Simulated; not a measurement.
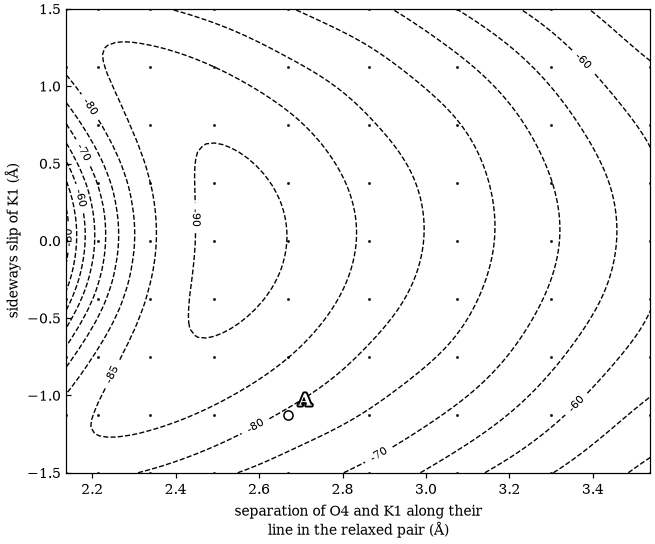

CH2KO2, charge +1. 
- The first coordinate is: separation of O4 and K1 along their line in the relaxed pair; the second: sideways slip of K1.
- Nothing is relaxed (both partners rigid).
- The grid has 9 × 9 points.
- Points are written as (first, second).
- Energies: kJ/mol, counted from the ion and the molecule far apart, frozen as in the relaxed pair, each in its own basis (no counterpoise correction).
- Computed with RKS B3LYP-D4/def2-SVPD.

Drawn: contour lines labelled in kJ/mol, dots at the grid points, the point A. Between grid points the surface is interpolated.

**Is A at rest? If not, where is it pushed?**

A, at (2.669 Å, −1.125 Å), is not a stationary point. The computed force is 28 kJ/mol for each Å towards smaller values of the first coordinate and 18 kJ/mol for each Å towards larger values of sideways slip of K1.

Time and hardware: the run behind this (6 atoms in its input) needed 7.1 min (wall time) on one thread of Arm Neoverse V2. The host was shared with other jobs. The program was a development build.
